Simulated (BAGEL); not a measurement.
# CH3GeNS (Ge(NCS)H3): HF/6-31G(d) (density fitting with qzvpp-jkfit, spherical functions)

Aim: the energy change on altering one bond length of CH3GeNS (Ge(NCS)H3) at HF/6-31G* (density fitting with qzvpp-jkfit, spherical functions), from 2 runs. 

The calculation is run with BAGEL 1.2.2.

7 further runs of the same task are left out: 7 that didn't finish.

**1. The molecule**

CH3GeNS has 7 atoms, charge 0, and is taken as a singlet. SMILES: `[H][Ge]([H])([H])[N]=C=S`. The shape comes from GFN2-xTB, which is rough for such elements, and wasn't checked as a minimum.

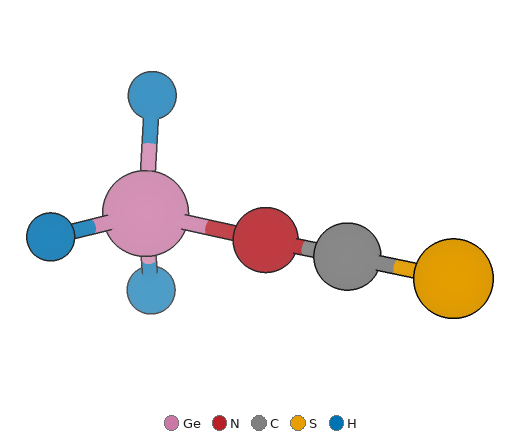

Viewed from a chosen angle; germanium pink, nitrogen red, carbon grey, sulfur amber, hydrogen blue.

**2. The energy at HF/6-31G(d) (density fitting with qzvpp-jkfit, spherical functions)**

job.json reads:

```json
{ "bagel" : [

{
  "title" : "molecule",
  "basis" : "6-31gs.json",
  "df_basis" : "qzvpp-jkfit",
  "angstrom" : true,
  "geometry" : [
    { "atom" : "Ge", "xyz" : [      -0.001770,      -0.001820,      -1.152200 ] },
    { "atom" : "N", "xyz" : [      -0.012380,       0.016690,       0.631590 ] },
    { "atom" : "C", "xyz" : [       0.001870,       0.005300,       1.824730 ] },
    { "atom" : "S", "xyz" : [       0.012550,      -0.006210,       3.376120 ] },
    { "atom" : "H", "xyz" : [       1.435630,      -0.001150,      -1.553940 ] },
    { "atom" : "H", "xyz" : [      -0.720090,       1.236480,      -1.572500 ] },
    { "atom" : "H", "xyz" : [      -0.715810,      -1.249290,      -1.553800 ] }
  ]
},

{ "title" : "hf" },

{ "title" : "print", "file" : "orbitals.molden", "orbitals" : true }

]}
```

The basis set 6-31G* is read from a file made from the Basis Set Exchange's data (not shown).

Launch:

```
$ BAGEL_NUM_THREADS=1 BAGEL job.json > job.out
```

The program printed:

```text
* using 1 threads per process

  ===============================================================
  ===============================================================

  *** Geometry ***

  { "atom" : "Ge", "xyz" : [     -0.003345,     -0.003439,     -2.177342 ] },
  { "atom" : "N", "xyz" : [     -0.023395,      0.031540,      1.193532 ] },
  { "atom" : "C", "xyz" : [      0.003534,      0.010016,      3.448240 ] },
  { "atom" : "S", "xyz" : [      0.023716,     -0.011735,      6.379942 ] },
  { "atom" : "H", "xyz" : [      2.712948,     -0.002173,     -2.936521 ] },
  { "atom" : "H", "xyz" : [     -1.360773,      2.336609,     -2.971594 ] },
  { "atom" : "H", "xyz" : [     -1.352685,     -2.360816,     -2.936256 ] },

  Number of auxiliary basis functions:      600

  Since a DF basis is specified, we compute 2- and 3-index integrals:
    o Being stored without compression. Storage requirement is 0.034 GB

  Number of basis functions:       84
  Number of electrons      :       64

    * METHOD: MOLECULE                             0.38

  *** RHF ***

  === Nuclear Repulsion ===
   279.8247724527

      * DIIS with orbital gradients will be used.

  === RHF iteration (6-31gs.json) ===
      0      -2566.50259461          0.01555340           0.13
      1      -2566.56321598          0.01360917           0.13
      2      -2566.64500256          0.00145075           0.13
      3      -2566.64671963          0.00047365           0.13
      4      -2566.64684015          0.00011699           0.13
      5      -2566.64685125          0.00004062           0.13
      6      -2566.64685357          0.00001715           0.13
      7      -2566.64685400          0.00000397           0.13
      8      -2566.64685401          0.00000198           0.13
      9      -2566.64685401          0.00000052           0.13
     10      -2566.64685401          0.00000026           0.13
     11      -2566.64685401          0.00000005           0.13
     12      -2566.64685401          0.00000002           0.13
     13      -2566.64685401          0.00000001           0.13
     14      -2566.64685401          0.00000000           0.13
    * SCF iteration converged.

    * Permanent dipole moment:
           (   -0.003927,     0.008695,     1.519027) a.u.

    * METHOD: HF                                   2.24

    * METHOD: PRINT                                0.01

  ===============================================================
```

Run time: 2.8 s. Hardware: 1 thread of Arm Neoverse V2, shared host; peak memory 0.16 GiB.

**3. The distorted shape, same level**

hf.json reads:

```json
{ "bagel": [

{
  "title": "molecule",
  "basis": "6-31gs.json",
  "df_basis": "qzvpp-jkfit",
  "angstrom": "true",
  "geometry": [
    { "atom": "Ge", "xyz": [   -0.720442,   -0.002155,   -0.951338 ] },
    { "atom": "N", "xyz": [   -0.731052,    0.016355,    0.832452 ] },
    { "atom": "C", "xyz": [   -0.716802,    0.004965,    2.025592 ] },
    { "atom": "S", "xyz": [   -0.706122,   -0.006545,    3.576982 ] },
    { "atom": "H", "xyz": [    1.435630,   -0.001150,   -1.553940 ] },
    { "atom": "H", "xyz": [   -1.438762,    1.236145,   -1.371638 ] },
    { "atom": "H", "xyz": [   -1.434482,   -1.249625,   -1.352938 ] }
  ]
},
{ "title": "hf" },
{ "title": "print", "file": "orbitals.molden", "orbitals": "true" }

]}
```

The basis set 6-31G* is read from a file made from the Basis Set Exchange's data (not shown).

Launch:

```
$ BAGEL_NUM_THREADS=1 BAGEL hf.json > hf.out
```

The program printed:

```text
* using 1 threads per process

  ===============================================================
  ===============================================================

  *** Geometry ***

  { "atom" : "Ge", "xyz" : [     -1.361438,     -0.004072,     -1.797768 ] },
  { "atom" : "N", "xyz" : [     -1.381488,      0.030906,      1.573106 ] },
  { "atom" : "C", "xyz" : [     -1.354559,      0.009382,      3.827814 ] },
  { "atom" : "S", "xyz" : [     -1.334377,     -0.012368,      6.759516 ] },
  { "atom" : "H", "xyz" : [      2.712948,     -0.002173,     -2.936521 ] },
  { "atom" : "H", "xyz" : [     -2.718866,      2.335976,     -2.592020 ] },
  { "atom" : "H", "xyz" : [     -2.710778,     -2.361449,     -2.556682 ] },

  Number of auxiliary basis functions:      600

  Since a DF basis is specified, we compute 2- and 3-index integrals:
    o Being stored without compression. Storage requirement is 0.034 GB

  Number of basis functions:       84
  Number of electrons      :       64

    * METHOD: MOLECULE                             0.37

  *** RHF ***

  === Nuclear Repulsion ===
   275.4589920913

      * DIIS with orbital gradients will be used.

  === RHF iteration (6-31gs.json) ===
      0      -2566.43039009          0.01533829           0.13
      1      -2566.49246643          0.01328178           0.13
      2      -2566.57045941          0.00143577           0.12
      3      -2566.57222229          0.00051075           0.13
      4      -2566.57237083          0.00011708           0.13
      5      -2566.57238120          0.00003973           0.13
      6      -2566.57238346          0.00001701           0.13
      7      -2566.57238392          0.00000385           0.13
      8      -2566.57238394          0.00000219           0.13
      9      -2566.57238394          0.00000071           0.13
     10      -2566.57238394          0.00000045           0.13
     11      -2566.57238394          0.00000020           0.13
     12      -2566.57238394          0.00000007           0.13
     13      -2566.57238394          0.00000003           0.13
     14      -2566.57238394          0.00000001           0.13
    * SCF iteration converged.

    * Permanent dipole moment:
           (    0.536082,     0.009012,     1.178276) a.u.

    * METHOD: HF                                   2.21

    * METHOD: PRINT                                0.01

  ===============================================================
```

Wall time 2.7 s (1 thread of Arm Neoverse V2, shared host); peak memory 0.16 GiB.

**4. What came out**

At HF/6-31G* (density fitting with qzvpp-jkfit, spherical functions):

| quantity | value |
| --- | --- |
| first shape: total energy | -2566.64685 Eh |
| first shape: dipole moment | 3.86 D |
| first shape: HOMO energy | -9.72 eV |
| first shape: LUMO energy | 3.05 eV |
| first shape: HOMO–LUMO gap | 12.77 eV |
| distorted shape: total energy | -2566.57238 Eh |
| distorted shape: dipole moment | 3.29 D |
| distorted shape: HOMO energy | -9.73 eV |
| distorted shape: LUMO energy | 1.47 eV |
| distorted shape: HOMO–LUMO gap | 11.21 eV |
| energy change with the Ge1–H5 bond stretched from 1.492 to 2.239 Å | 2.026 eV |

What this shows: With the Ge1–H5 bond stretched from 1.492 to 2.239 Å the energy rises by 2.03 eV (47 kcal/mol). The first shape isn't relaxed at this level, so the change isn't measured from a minimum.
